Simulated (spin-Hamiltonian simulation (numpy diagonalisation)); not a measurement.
# Fe³⁺: a simulated EPR spectrum

A spin Hamiltonian for Fe³⁺, solved numerically at 9.4 GHz and averaged over a powder, gives this EPR spectrum. It is a simulation with set parameters, not a fit to a sample.

| parameter | value |
| --- | --- |
| electron spin S | 5/2 |
| g along x, y, z | 2.0155, 2.0155, 2.0155 |
| D, E (MHz) | −19400, 0 |
| cubic term a (MHz) | 552 |
| A(⁵⁷Fe) along x, y, z (MHz) | −25.4, −25.4, −25.4 |
| isotopes | natural (2.1 % ⁵⁷Fe) |
| neighbouring atoms | 6 × F, 16.2 MHz (isotropic) and a dipolar part of 4.70 MHz to ¹⁹F |
| microwave frequency (GHz) | 9.4 |
| line width, peak to peak (mT) | 10 |

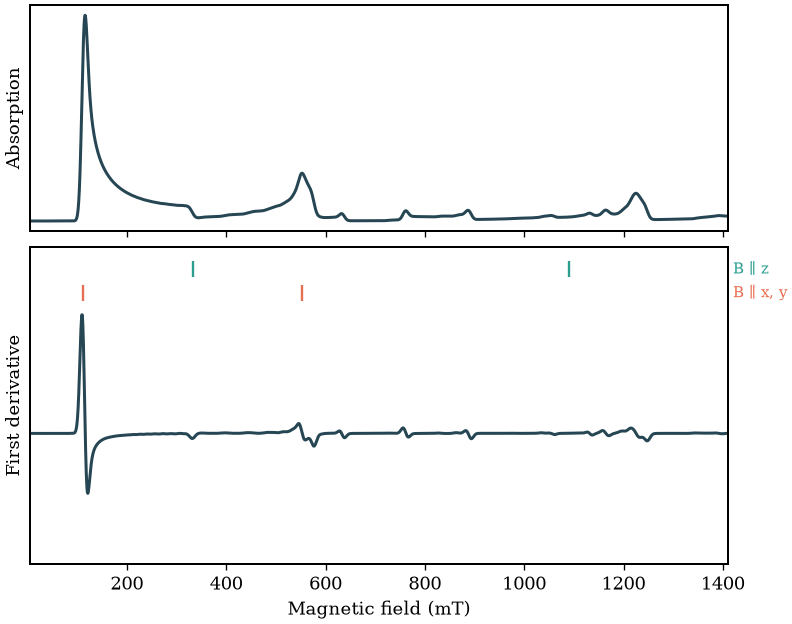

The marks above the curve show where single crystallites absorb with the field along the named axis, hyperfine splitting left out. The ¹⁹F neighbours couple by only 0.57 mT a step, under the line width of 10 mT, so they broaden the lines without splitting them.
